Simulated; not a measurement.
# Sr2B2C: one candidate of a structure search

Program: an electronic-structure code. Level of theory: DFT PBE, scalar-relativistic, plane waves, PAW. These are calculated values, not measurements.

## Step 1: The starting structure

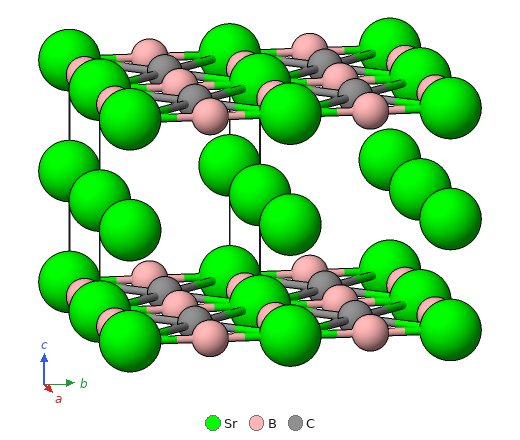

The starting structure, seen slightly off an axis (strontium green, boron pink, carbon grey). 2×2×1 cells are drawn. Atoms on the faces are drawn again on the opposite ones.

Structure file:

```
CELL_PARAMETERS angstrom
3.78903 0.00000 0.00000
0.00000 3.78903 0.00000
0.00000 0.00000 5.24667
ATOMIC_POSITIONS crystal
Sr 0.00000 0.00000 0.00000
Sr 0.00000 0.00000 0.50000
B 0.50000 0.00000 0.00000
B 0.00000 0.50000 0.00000
C 0.50000 0.50000 0.00000
```

A structure generator made this guess: random cell by space group and Wyckoff sites (P4/mmm, No. 123). The dimensions are guesses.

## Step 2: Probe: one point on a coarse mesh

File input.yaml:

```yaml
crystal:
  lattice:
    - [3.78903096, 0.0, 0.0]
    - [0.0, 3.78903096, 0.0]
    - [0.0, 0.0, 5.24667183]
  atoms:
    - { symbol: Sr, position: [0.0, 0.0, 0.0] }
    - { symbol: Sr, position: [0.0, 0.0, 0.5] }
    - { symbol: B, position: [0.5, 0.0, 0.0] }
    - { symbol: B, position: [0.0, 0.5, 0.0] }
    - { symbol: C, position: [0.5, 0.5, 0.0] }
basis:
  ecutwfc: 420
kpoints:
  mp_grid: { grid: [4, 4, 4] }
hamiltonian:
  xc: pbe
scf:
  occupations: { method: gaussian, width: 0.1 }
  lower_state_search: "off"
output:
  forces: true
  stress: true
  eigenvalues: true
```

Run with:

```bash
$ dft run input.yaml --threads 1 --pin off --max-ram 2048MiB --backend cpu --events-out ev --progress --plain --runs-dir out
```

Q: Estimate wall time and peak memory on 1 thread of Intel Xeon Platinum 8259CL at 2.50GHz (Skylake/Cascade Lake), shared host.

About 2 s, with a peak of 0.38 GiB.
